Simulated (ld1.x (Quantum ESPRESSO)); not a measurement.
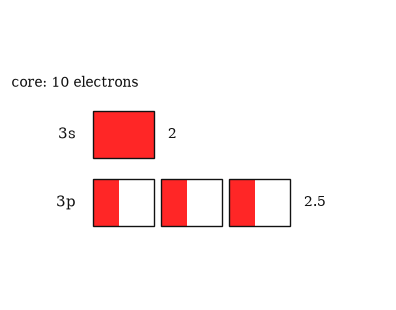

Figure 1. The valence shells of the reference configuration: a box for each of the 2l + 1 orbitals, shaded by the share of the shell that is filled, with the electron count at the right. The shells are those of the unaltered input.

**Pseudopotential generation for P**

Phosphorus (P, Z = 15), core [Ne], reference valence 3s2 3p2.5 (an ion of charge +0.5), valence charge 5. (This line and the method describe the unaltered input from which the odd one was made.) Level asked for: RRKJ potential, PBE, non-relativistic, made with ld1.x (Quantum ESPRESSO) 7.5.

**Input file**
```
 &input
   title='P', zed=15., rel=0, dft='PBE', iswitch=3,
   config='[Ne] 3s2 3p2.5',
   nld=2, rlderiv=1.85, eminld=-3.0, emaxld=5.0, deld=0.02
 /
 &inputp
   pseudotype=2, tm=.false., rho0=0.001, lloc=0,
   nlcc=.false.,
   file_pseudopw='P.UPF', file_wfcaegen='ae.wfc', file_wfcncgen='nc.wfc', file_beta='beta', file_chi='chi'
 /
2
3P  2  1   2.50   0.00  1.70  1.70  0.0
3S  1  0   2.00   0.30  1.30  1.30  0.0
 &test
   configts(1)='3s2 3p2.5'
 /
```

Hardware: 1 CPU thread, shared host.

Command:
```bash
ld1.x < P.in > P.out
```

**The program's output**
```
     Program LD1 v.7.5

 %%%%%%%%%%%%%%%%%%%%%%%%%%%%%%%%%%%%%%%%%%%%%%%%%%%%%%%%%%%%%%%%%%%%%%%%%%%%%%
     Error in routine ld1_readin (1):
     unbound states must be empty
 %%%%%%%%%%%%%%%%%%%%%%%%%%%%%%%%%%%%%%%%%%%%%%%%%%%%%%%%%%%%%%%%%%%%%%%%%%%%%%

     stopping ...
```

**What the run reported**

```
quantity                   value
 outcome  refused by the program
```

**Diagnosis**

One thing in this input was made wrong on purpose: an energy typed for the occupied state 3S. The generator stopped with the message “ld1_readin: unbound states must be empty”.

Run time: the run behind this lasted 0.01 s of wall time on one thread (processor not recorded).
